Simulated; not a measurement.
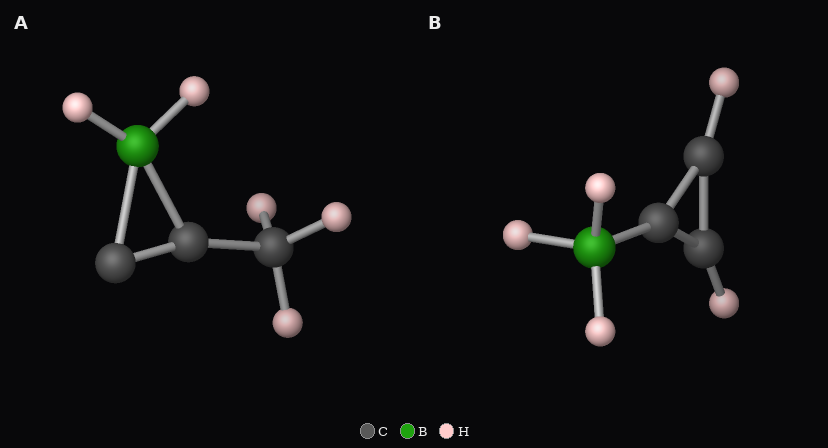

2 stationary structures of one formula. Geometries: PBE0-D4/def2-TZVP. Electronic energies: RHF-CCSD(T) (frozen core)/def2-TZVPP, without zero-point energy. No frequency run is at hand to confirm each as a minimum. Each is one conformer, not always the lowest.

**Which is lowest in energy, and by how much?**

A is lowest; B lies 8.3 kcal/mol above it.

Give E(B) − E(A) in kcal/mol at these levels too: PBE-D4/def2-TZVPP; B3LYP-D4/def2-TZVPP; RHF-CCSD(T) (frozen core)/def2-TZVPP; PBE0-D4/def2-TZVP; PBE0-D4/def2-TZVPP; r2SCAN-D4/def2-TZVPP; ωB97M-V/def2-TZVPP.

```csv
level,E(B) − E(A) (kcal/mol)
PBE-D4/def2-TZVPP,+3.3
B3LYP-D4/def2-TZVPP,+4.3
RHF-CCSD(T) (frozen core)/def2-TZVPP,+8.3
PBE0-D4/def2-TZVP,+3.1
PBE0-D4/def2-TZVPP,+3.1
r2SCAN-D4/def2-TZVPP,+4.4
ωB97M-V/def2-TZVPP,+5.8
```

Time and hardware: 14 timed runs behind this (inputs of 9 atoms) needed 2.1 to 64 s of wall time each (median 4.3 s), on 2 threads of Arm Neoverse V1. The hosts were shared, and the program was a development build.
